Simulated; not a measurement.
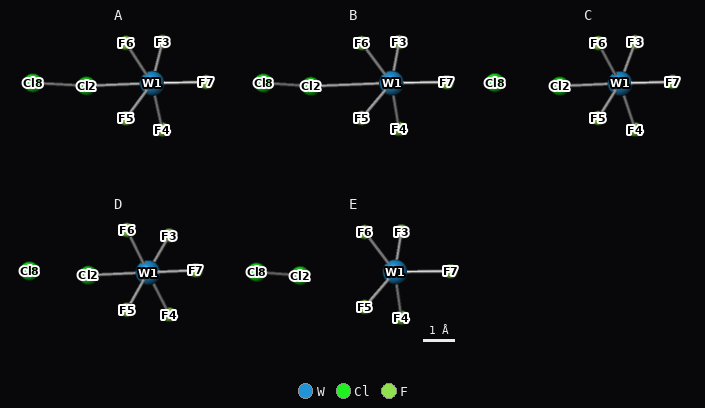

5 geometries from one relaxation of WCl$_{2}$F$_{5}$ (multiplicity 2), in shuffled order. The picture is a ball-and-stick view, seen face on.

The run was meant to prepare an end point of a later path (reaction) calculation, from a guessed geometry; whether the relaxed structure still is that end point isn't judged here.

Computed with an electronic-structure code, UKS PBE/def2-SVP. (collinear spin; force threshold 0.03 eV/Å; at most 50 steps)

Q: Order the frames from highest to lowest energy.

A: E, B, A, C, D. They are steps 0, 2, 4, 6, 10, at +129.3 kJ/mol, +114.3 kJ/mol, +60.7 kJ/mol, +11.7 kJ/mol relative to the last. After 10 geometry steps the energy has fallen by 129.3 kJ/mol. Largest force component: 0.26 eV/Å at the start, 0.013 eV/Å at the end. Cl2 moves most after the best rigid fit: 0.78 Å. Largest moves by element: Cl 0.78 Å, F 0.77 Å, W 0.50 Å. Among the contacts that change: W1–Cl2 3.585 → 2.338 Å, Cl2–Cl8 2.050 → 2.660 Å, W1–F3 1.878 → 1.864 Å, W1–F7 1.857 → 1.863 Å. New bonds form, among them: W1–Cl2 (3.58 → 2.34 Å). Bond angles that change, for instance: F5–W1–F7 117.0° → 90.1°, F3–W1–F5 154.4° → 179.2°, F3–W1–F4 99.1° → 89.3°. The run took 57 s on 4 threads of Arm Neoverse V2 (shared host), peak memory 0.32 GiB.

Limits of the set-up: the start holds two separate molecules, 3.6 Å apart at their closest, whose relative position is a soft coordinate and is computed without a dispersion correction.
